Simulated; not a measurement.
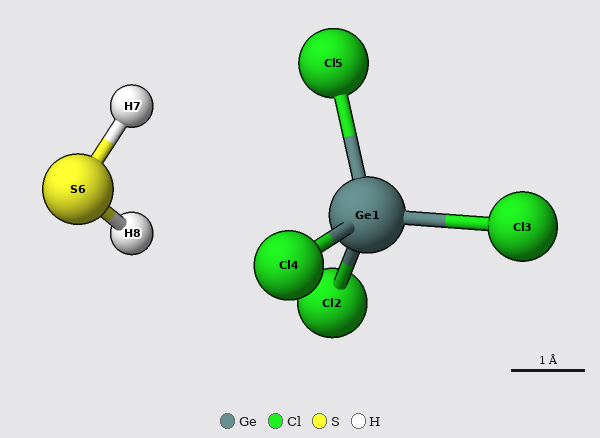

Figure 1. The starting structure (ball-and-stick view, seen at a tilt; atoms are numbered from 1 in the order of the input). Sticks mark near contacts. Bond lengths as drawn: Cl–Ge 2.16 to 2.17 Å and H–S 1.36 Å.

# Nudged elastic band, with input and output: GeH₂SCl₄

The run: nudged elastic band of GeH₂SCl₄. Method and program: RKS BLYP-D4/def2-SVP.

It belongs to a series of runs on one base structure; here: band between the two ends. Figures and captions count atoms from 1; the log counts them from 0 in places.

**Input file**
```yaml
crystal:
  periodic: [false, false, false]
  atoms:
    - { symbol: Ge, position_ang: [0.383739, 0.059443, -0.123378] }
    - { symbol: Cl, position_ang: [0.38881, -0.003222, 2.048333] }
    - { symbol: Cl, position_ang: [2.438176, -0.019595, -0.810335] }
    - { symbol: Cl, position_ang: [-0.537017, 1.875467, -0.837375] }
    - { symbol: Cl, position_ang: [-0.658026, -1.685811, -0.894292] }
    - { symbol: S, position_ang: [-3.458225, 0.089923, 1.216463] }
    - { symbol: H, position_ang: [-3.090024, -0.99177, 0.474977] }
    - { symbol: H, position_ang: [-2.516832, -0.197234, 2.158208] }
basis:
  gaussian: { orbitals: def2-SVP }
hamiltonian:
  xc: blyp
  dispersion: d4
neb:
  order_check: false
  images: 7
  f_tol: 0.05
  max_iterations: 60
  final_atoms:
    - { symbol: Ge, position_ang: [-0.64832083, -0.12778708, -0.64801348] }
    - { symbol: Cl, position_ang: [-0.30446122, 1.02409195, 3.15166007] }
    - { symbol: Cl, position_ang: [1.05292599, -1.14625133, 0.23651501] }
    - { symbol: Cl, position_ang: [-0.33577105, 2.01319854, -0.7328794] }
    - { symbol: Cl, position_ang: [-0.88648501, -0.87937327, -2.67764925] }
    - { symbol: S, position_ang: [-2.51296778, -0.48954778, 0.57996869] }
    - { symbol: H, position_ang: [-2.13198805, -1.76884995, 0.87209257] }
    - { symbol: H, position_ang: [-1.28233105, 0.50171993, 2.45090681] }
  initial_path:
    images:
      - { positions_ang: [[0.383739, 0.059443, -0.123378], [0.38881, -0.003222, 2.048333], [2.438176, -0.019595, -0.810335], [-0.537017, 1.875467, -0.837375], [-0.658026, -1.685811, -0.894292], [-3.458225, 0.089923, 1.216463], [-3.090024, -0.99177, 0.474977], [-2.516832, -0.197234, 2.158208]] }
      - { positions_ang: [[0.28908298, 0.04552813, -0.08942939], [0.28445557, -0.00620073, 2.18178113], [2.35566561, -0.01190764, -0.78257995], [-0.660897, 1.8615286, -0.80983476], [-0.75073209, -1.71515497, -0.85917916], [-3.1999504, 0.06635098, 1.10851102], [-3.10986317, -0.96182906, 0.35033529], [-2.25716049, -0.15111431, 2.13299683]] }
      - { positions_ang: [[0.19442696, 0.03161326, -0.05548079], [0.18010115, -0.00917947, 2.31522926], [2.27315521, -0.00422028, -0.7548249], [-0.78477701, 1.8475902, -0.78229452], [-0.84343818, -1.74449894, -0.82406632], [-2.9416758, 0.04277896, 1.00055904], [-3.12970234, -0.93188812, 0.22569357], [-1.99748898, -0.10499461, 2.10778566]] }
      - { positions_ang: [[0.09977094, 0.01769839, -0.02153218], [0.07574672, -0.0121582, 2.44867738], [2.19064482, 0.00346707, -0.72706985], [-0.90865701, 1.8336518, -0.75475428], [-0.93614427, -1.77384291, -0.78895348], [-2.68340121, 0.01920694, 0.89260706], [-3.14954152, -0.90194718, 0.10105186], [-1.73781747, -0.05887492, 2.08257449]] }
      - { positions_ang: [[0.00511492, 0.00378352, 0.01241642], [-0.0286077, -0.01513694, 2.58212551], [2.10813443, 0.01115443, -0.69931481], [-1.03253702, 1.8197134, -0.72721404], [-1.02885037, -1.80318688, -0.75384063], [-2.42512661, -0.00436507, 0.78465508], [-3.16938069, -0.87200623, -0.02358985], [-1.47814596, -0.01275523, 2.05736332]] }
      - { positions_ang: [[-0.15824402, -0.02910913, -0.15269105], [-0.09757108, 0.24467029, 2.72450915], [1.84433232, -0.27819701, -0.46535735], [-0.85834553, 1.86808468, -0.72863038], [-0.99325903, -1.57223348, -1.23479279], [-2.4470869, -0.12566075, 0.73348348], [-2.91003253, -1.09621716, 0.20033075], [-1.42919223, 0.11586356, 2.15574919]] }
      - { positions_ang: [[-0.32160296, -0.06200178, -0.31779853], [-0.16653446, 0.50447751, 2.86689279], [1.58053021, -0.56754845, -0.2313999], [-0.68415403, 1.91645597, -0.73004672], [-0.95766769, -1.34128007, -1.71574494], [-2.46904719, -0.24695643, 0.68231189], [-2.65068437, -1.32042809, 0.42425136], [-1.3802385, 0.24448235, 2.25413506]] }
      - { positions_ang: [[-0.4849619, -0.09489443, -0.48290601], [-0.23549784, 0.76428473, 3.00927643], [1.3167281, -0.85689989, 0.00255755], [-0.50996254, 1.96482725, -0.73146306], [-0.92207635, -1.11032667, -2.1966971], [-2.49100749, -0.36825211, 0.63114029], [-2.39133621, -1.54463902, 0.64817196], [-1.33128478, 0.37310114, 2.35252094]] }
      - { positions_ang: [[-0.64832083, -0.12778708, -0.64801348], [-0.30446122, 1.02409195, 3.15166007], [1.05292599, -1.14625133, 0.23651501], [-0.33577105, 2.01319854, -0.7328794], [-0.88648501, -0.87937327, -2.67764925], [-2.51296778, -0.48954778, 0.57996869], [-2.13198805, -1.76884995, 0.87209257], [-1.28233105, 0.50171993, 2.45090681]] }
```

Run on 4 threads of Arm Neoverse V1, 24 GiB of memory available, shared host.

Launched with:
```bash
dft run input.yaml --threads 4 --pin off --max-ram 5120MiB --backend cpu --events-out ev --progress --plain --runs-dir out
```

**The program's output**
```
Engine: dft, aarch64-unknown-linux-gnu
Functional definition: BLYP
  parameter beta = 0.0042
  parameter a = 0.04918
  parameter b = 0.132
  parameter c = 0.2533
  parameter d = 0.349
  exchange = b88_x(beta = beta)
  correlation = lyp_c(a = a, b = b, c = c, d = d)
1452 factors; their error is unknown
mean field evaluation 1: about -117453.8353 eV, gradient 3.3e1 eV
mean field evaluation 2: about -117450.0837 eV, gradient 5.5e1 eV
mean field evaluation 4: about -117455.8569 eV, gradient 1.0e0 eV
mean field evaluation 8: about -117455.7647 eV, gradient 2.6e-2 eV
mean field -117455.76466888 eV, -4316.4197372044 hartree, gradient 2.1e-5 eV, S^2 0.000000; 0 other end points of the search recorded, 0 dependent functions left out
the calculation of the forces begins
reference -117455.76502894 eV, -4316.4197504364 hartree; 59, 59 occupied and 73, 73 virtual orbitals, 1452 factors
1452 factors; their error is unknown
mean field evaluation 16: about -117453.7526 eV, gradient 3.2e1 eV
mean field -117455.56719402 eV, -4316.4124801372 hartree, gradient 4.4e-5 eV, S^2 0.000000; 0 other end points of the search recorded, 0 dependent functions left out
[... from here on the field's lines of each further geometry are left out, up to the last ...]
NEB iter   1: max|band force component| = 1.139e1 eV/Å  barrier→ = 3.7811 eV  barrier← = 3.6038 eV  Δτ_max = 0.2000 Å  (308 SCF iters)
NEB iter   2: max|band force component| = 3.940e0 eV/Å  barrier→ = 2.2017 eV  barrier← = 2.0244 eV  Δτ_max = 0.1990 Å  (220 SCF iters)
NEB iter   3: max|band force component| = 2.007e0 eV/Å  barrier→ = 1.5792 eV  barrier← = 1.4019 eV  Δτ_max = 0.2000 Å  (205 SCF iters)
NEB iter   4: max|band force component| = 3.240e0 eV/Å  barrier→ = 1.4902 eV  barrier← = 1.3128 eV  Δτ_max = 0.1008 Å  (202 SCF iters)
NEB iter   5: max|band force component| = 1.470e0 eV/Å  barrier→ = 1.2990 eV  barrier← = 1.1217 eV  Δτ_max = 0.2000 Å  (200 SCF iters)
NEB iter   6: max|band force component| = 9.615e-1 eV/Å  barrier→ = 1.2966 eV  barrier← = 1.1193 eV  Δτ_max = 0.1961 Å  (205 SCF iters)
NEB iter   7: max|band force component| = 5.039e-1 eV/Å  barrier→ = 1.2492 eV  barrier← = 1.0719 eV  Δτ_max = 0.2000 Å  (194 SCF iters)
NEB iter   8: max|band force component| = 1.176e0 eV/Å  barrier→ = 1.2952 eV  barrier← = 1.1179 eV  Δτ_max = 0.1009 Å  (201 SCF iters)
NEB iter   9: max|band force component| = 3.462e-1 eV/Å  barrier→ = 1.2381 eV  barrier← = 1.0607 eV  CI = image 3  Δτ_max = 0.1990 Å  (186 SCF iters)
NEB iter  10: max|band force component| = 4.154e-1 eV/Å  barrier→ = 1.2118 eV  barrier← = 1.0345 eV  CI = image 3  Δτ_max = 0.0990 Å  (201 SCF iters)
NEB iter  11: max|band force component| = 3.587e-1 eV/Å  barrier→ = 1.1944 eV  barrier← = 1.0171 eV  CI = image 3  Δτ_max = 0.1003 Å  (187 SCF iters)
NEB iter  12: max|band force component| = 2.402e-1 eV/Å  barrier→ = 1.1841 eV  barrier← = 1.0068 eV  CI = image 3  Δτ_max = 0.1009 Å  (185 SCF iters)
NEB iter  13: max|band force component| = 2.036e-1 eV/Å  barrier→ = 1.1791 eV  barrier← = 1.0018 eV  CI = image 3  Δτ_max = 0.1000 Å  (180 SCF iters)
NEB iter  14: max|band force component| = 1.688e-1 eV/Å  barrier→ = 1.1758 eV  barrier← = 0.9985 eV  CI = image 3  Δτ_max = 0.1003 Å  (177 SCF iters)
NEB iter  15: max|band force component| = 1.538e-1 eV/Å  barrier→ = 1.1746 eV  barrier← = 0.9973 eV  CI = image 3  Δτ_max = 0.0996 Å  (180 SCF iters)
NEB iter  16: max|band force component| = 1.615e-1 eV/Å  barrier→ = 1.1726 eV  barrier← = 0.9953 eV  CI = image 3  Δτ_max = 0.0290 Å  (182 SCF iters)
NEB iter  17: max|band force component| = 1.087e-1 eV/Å  barrier→ = 1.1712 eV  barrier← = 0.9939 eV  CI = image 3  Δτ_max = 0.0345 Å  (178 SCF iters)
NEB iter  18: max|band force component| = 5.450e-2 eV/Å  barrier→ = 1.1692 eV  barrier← = 0.9919 eV  CI = image 3  Δτ_max = 0.0501 Å  (180 SCF iters)
NEB iter  19: max|band force component| = 8.892e-2 eV/Å  barrier→ = 1.1671 eV  barrier← = 0.9898 eV  CI = image 3  Δτ_max = 0.0251 Å  (177 SCF iters)
NEB iter  20: max|band force component| = 4.862e-2 eV/Å  barrier→ = 1.1654 eV  barrier← = 0.9881 eV  CI = image 3  Δτ_max = 0.0251 Å  (180 SCF iters)
NEB iter  21: max|band force component| = 5.491e-2 eV/Å  barrier→ = 1.1642 eV  barrier← = 0.9869 eV  CI = image 3  Δτ_max = 0.0251 Å  (26 SCF iters)
NEB iter  22: max|band force component| = 6.322e-2 eV/Å  barrier→ = 1.1631 eV  barrier← = 0.9858 eV  CI = image 3  Δτ_max = 0.0125 Å  (177 SCF iters)
NEB iter  23: max|band force component| = 5.642e-2 eV/Å  barrier→ = 1.1625 eV  barrier← = 0.9852 eV  CI = image 3  Δτ_max = 0.0125 Å  (180 SCF iters)
NEB iter  24: max|band force component| = 4.636e-2 eV/Å  barrier→ = 1.1620 eV  barrier← = 0.9847 eV  CI = image 3  Δτ_max = 0.0125 Å  (180 SCF iters)
NEB iter  25: max|band force component| = 7.005e-2 eV/Å  barrier→ = 1.1615 eV  barrier← = 0.9842 eV  CI = image 3  Δτ_max = 0.0251 Å  (27 SCF iters)
NEB iter  26: max|band force component| = 6.584e-2 eV/Å  barrier→ = 1.1606 eV  barrier← = 0.9833 eV  CI = image 3  Δτ_max = 0.0501 Å  (179 SCF iters)
NEB iter  27: max|band force component| = 3.071e-2 eV/Å  barrier→ = 1.1593 eV  barrier← = 0.9820 eV  CI = image 3  Δτ_max = 0.0410 Å  (174 SCF iters)
NEB iter  28: max|band force component| = 1.110e-1 eV/Å  barrier→ = 1.1584 eV  barrier← = 0.9811 eV  CI = image 3  Δτ_max = 0.0993 Å  (27 SCF iters)
NEB iter  29: max|band force component| = 1.057e-1 eV/Å  barrier→ = 1.1574 eV  barrier← = 0.9801 eV  CI = image 3  Δτ_max = 0.1019 Å  (180 SCF iters)
NEB iter  30: max|band force component| = 1.285e-1 eV/Å  barrier→ = 1.1562 eV  barrier← = 0.9789 eV  CI = image 3  Δτ_max = 0.0503 Å  (184 SCF iters)
NEB iter  31: max|band force component| = 6.413e-2 eV/Å  barrier→ = 1.1556 eV  barrier← = 0.9783 eV  CI = image 3  Δτ_max = 0.0415 Å  (180 SCF iters)
NEB iter  32: max|band force component| = 6.758e-2 eV/Å  barrier→ = 1.1550 eV  barrier← = 0.9777 eV  CI = image 3  Δτ_max = 0.0174 Å  (181 SCF iters)
the calculation of the forces begins
reference -117455.50010651 eV, -4316.4100147167 hartree; 59, 59 occupied and 73, 73 virtual orbitals, 1452 factors
1452 factors; their error is unknown
mean field evaluation 1440: about -117454.5084 eV, gradient 1.2e-3 eV
mean field -117454.50840405 eV, -4316.3735703237 hartree, gradient 2.8e-5 eV, S^2 0.000000; 1 other end points of the search recorded, 0 dependent functions left out
the calculation of the forces begins
reference -117454.50875613 eV, -4316.3735832622 hartree; 59, 59 occupied and 73, 73 virtual orbitals, 1452 factors
NEB iter  33: max|band force component| = 4.021e-2 eV/Å  barrier→ = 1.1547 eV  barrier← = 0.9773 eV  CI = image 3  Δτ_max = 0.0000 Å  (375 SCF iters)
```

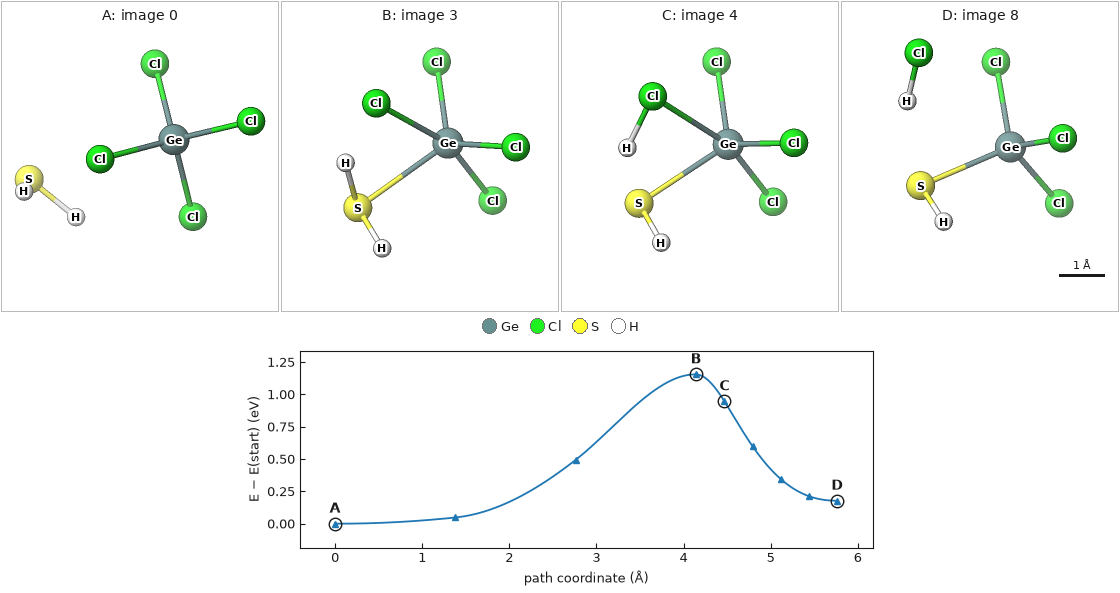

Figure 2. Images of the last band (counted from 0; ball-and-stick, seen at a tilt) above the energy along the path; the line is a cubic interpolation that uses the forces. The highest image is number 3, 1.155 eV above the start and 0.977 eV above the end (the climbing image); the end lies 0.177 eV above the start. The path is 5.77 Å long. The band converged in 33 iterations.

```
Total energy: -117455.35059263 eV, -4316.4045201832 hartree
Atom 0 at    -0.403252     0.085886    -0.207501 Å, force    -0.013481    -0.005664     0.006631 eV/Å
Atom 1 at    -0.175384     0.846438     2.261482 Å, force    -0.002896     0.003544     0.001171 eV/Å
Atom 2 at     1.456750    -1.035485     0.078474 Å, force    -0.004843    -0.002620    -0.000715 eV/Å
Atom 3 at    -0.312039     2.162867    -0.856319 Å, force     0.003562     0.004428    -0.006402 eV/Å
Atom 4 at    -1.085183    -0.916806    -2.074376 Å, force     0.003130     0.004155    -0.000603 eV/Å
Atom 5 at    -2.601344    -0.453866     0.879208 Å, force     0.010316    -0.000856    -0.004737 eV/Å
Atom 6 at    -2.201718    -1.729080     1.162618 Å, force     0.001174    -0.001461     0.000447 eV/Å
Atom 7 at    -1.727230     0.167246     1.989016 Å, force     0.003038    -0.001525     0.004208 eV/Å
Dipole moment:    -0.484045    -0.310543     0.265673 e Å
this run last wrote the band of iteration 33 to [file]; this run last wrote the band within `neb.f_tol` of iteration 27 to [file]
```

**The last band as extended XYZ (Å, eV, eV/Å)**
```
8
Properties=species:S:1:pos:R:3:forces:R:3 image=0 energy=-117456.50489
Ge    0.3837    0.0594   -0.1234    0.0012   0.0006  -0.0004
Cl    0.3888   -0.0032    2.0483   -0.0009  -0.0013   0.0009
Cl    2.4382   -0.0196   -0.8103   -0.0003   0.0006  -0.0005
Cl   -0.5370    1.8755   -0.8374    0.0007   0.0003   0.0000
Cl   -0.6580   -1.6858   -0.8943    0.0000  -0.0005  -0.0006
S    -3.4582    0.0899    1.2165   -0.0014   0.0009  -0.0001
H    -3.0900   -0.9918    0.4750    0.0008  -0.0010   0.0029
H    -2.5168   -0.1972    2.1582   -0.0002   0.0004  -0.0021
8
Properties=species:S:1:pos:R:3:forces:R:3 image=1 energy=-117456.45700
Ge    0.3779    0.1727   -0.2329    0.0210  -0.0021  -0.0019
Cl    0.1140    0.1075    1.9253    0.0123  -0.0306  -0.0044
Cl    2.4403   -0.3495   -0.6396    0.0324   0.0325  -0.0274
Cl   -0.0513    2.1671   -0.9472   -0.0067  -0.0057   0.0029
Cl   -0.8870   -1.2631   -1.2478    0.0136  -0.0233   0.0235
S    -3.5750   -0.3628    1.2360   -0.0050   0.0186   0.0266
H    -2.8129   -1.4719    1.0248   -0.0276   0.0133  -0.0081
H    -2.6554    0.1272    2.1140   -0.0400  -0.0027  -0.0113
8
Properties=species:S:1:pos:R:3:forces:R:3 image=2 energy=-117456.01017
Ge    0.0607    0.2424   -0.2011    0.2161   0.0729   0.0010
Cl   -0.0707    0.6173    1.9803    0.0481  -0.0930  -0.1206
Cl    1.9551   -0.8197   -0.2305    0.2204   0.0995  -0.1484
Cl    0.0046    2.2524   -1.0064    0.1299   0.0403  -0.0793
Cl   -1.1127   -0.9346   -1.6170   -0.0393  -0.0204   0.2011
S    -3.1606   -0.5611    1.1335   -0.2833  -0.0278   0.0966
H    -2.4090   -1.6970    1.1465   -0.0594  -0.0223   0.0084
H    -2.3169    0.0275    2.0273   -0.2325  -0.0493   0.0413
8
Properties=species:S:1:pos:R:3:forces:R:3 image=3 energy=-117455.35024
Ge   -0.4033    0.0859   -0.2075   -0.0135  -0.0057   0.0066
Cl   -0.1754    0.8464    2.2615   -0.0029   0.0035   0.0012
Cl    1.4567   -1.0355    0.0785   -0.0048  -0.0026  -0.0007
Cl   -0.3120    2.1629   -0.8563    0.0036   0.0044  -0.0064
Cl   -1.0852   -0.9168   -2.0744    0.0031   0.0042  -0.0006
S    -2.6013   -0.4539    0.8792    0.0103  -0.0009  -0.0047
H    -2.2017   -1.7291    1.1626    0.0012  -0.0015   0.0004
H    -1.7272    0.1672    1.9890    0.0030  -0.0015   0.0042
8
Properties=species:S:1:pos:R:3:forces:R:3 image=4 energy=-117455.55865
Ge   -0.4881    0.0323   -0.2913   -0.2752  -0.1928  -0.2799
Cl   -0.2142    0.8121    2.3889   -0.2590   0.0162   0.4007
Cl    1.3899   -1.0392    0.0639   -0.1666   0.0762   0.0864
Cl   -0.3015    2.1443   -0.7935   -0.0252  -0.1025   0.0969
Cl   -1.1166   -0.8929   -2.1759    0.0235  -0.0712  -0.3045
S    -2.5807   -0.4524    0.8186    0.0588  -0.0471  -0.2531
H    -2.2071   -1.7280    1.1321    0.0307  -0.0245  -0.0545
H    -1.5311    0.2511    2.0898    0.6129   0.3457   0.3080
8
Properties=species:S:1:pos:R:3:forces:R:3 image=5 energy=-117455.90738
Ge   -0.5531   -0.0227   -0.3912   -0.2136  -0.1698  -0.3109
Cl   -0.2223    0.8340    2.5589   -0.0284   0.1222   0.4775
Cl    1.3133   -1.0434    0.1024   -0.2075   0.0465   0.0913
Cl   -0.2937    2.1069   -0.7443   -0.0626  -0.1197   0.0861
Cl   -1.0961   -0.8971   -2.3069    0.0403  -0.0727  -0.3673
S    -2.5636   -0.4513    0.7404    0.0639  -0.0131  -0.2069
H    -2.2081   -1.7225    1.0886    0.0612  -0.0330  -0.0635
H    -1.4259    0.3233    2.1846    0.3468   0.2397   0.2937
8
Properties=species:S:1:pos:R:3:forces:R:3 image=6 energy=-117456.16067
Ge   -0.5962   -0.0660   -0.4900   -0.1076  -0.0886  -0.1856
Cl   -0.2336    0.8689    2.7524    0.0244   0.1024   0.3197
Cl    1.2237   -1.0617    0.1637   -0.1593  -0.0095   0.0587
Cl   -0.2971    2.0714   -0.7016   -0.0657  -0.0723   0.0283
Cl   -1.0324   -0.8908   -2.4515    0.0477  -0.0298  -0.2456
S    -2.5450   -0.4504    0.6708    0.0522  -0.0063  -0.0798
H    -2.1980   -1.7236    1.0226    0.0566  -0.0152  -0.0559
H    -1.3708    0.3793    2.2663    0.1516   0.1193   0.1602
8
Properties=species:S:1:pos:R:3:forces:R:3 image=7 energy=-117456.29275
Ge   -0.6301   -0.0975   -0.5780   -0.0399  -0.0279  -0.0680
Cl   -0.2576    0.9251    2.9499    0.0068   0.0489   0.1356
Cl    1.1289   -1.0908    0.2164   -0.0731  -0.0266   0.0201
Cl   -0.3300    2.0442   -0.6950   -0.0325  -0.0247  -0.0076
Cl   -0.9516   -0.8781   -2.5822    0.0284   0.0001  -0.0928
S    -2.5268   -0.4695    0.6210    0.0179   0.0005  -0.0238
H    -2.1594   -1.7417    0.9539    0.0336  -0.0177  -0.0288
H    -1.3229    0.4356    2.3465    0.0587   0.0473   0.0653
8
Properties=species:S:1:pos:R:3:forces:R:3 image=8 energy=-117456.32759
Ge   -0.6483   -0.1278   -0.6480   -0.0056   0.0014   0.0020
Cl   -0.3045    1.0241    3.1517    0.0065   0.0024   0.0031
Cl    1.0529   -1.1463    0.2365    0.0000  -0.0011   0.0024
Cl   -0.3358    2.0132   -0.7329   -0.0012  -0.0026   0.0000
Cl   -0.8865   -0.8794   -2.6776   -0.0020   0.0020   0.0018
S    -2.5130   -0.4895    0.5800    0.0140  -0.0086  -0.0028
H    -2.1320   -1.7689    0.8721   -0.0038   0.0082  -0.0021
H    -1.2823    0.5017    2.4509   -0.0078  -0.0016  -0.0045
```

**Results in brief**

```csv
quantity,value
outcome,converged
"highest image above the start",1.155 eV
"highest image above the end",0.977 eV
wall time,6.4 min (CPU time 24 min)
peak memory,0.23 GiB
```

**Notes**

Whether the highest image is a saddle point, and of what order, was not checked.
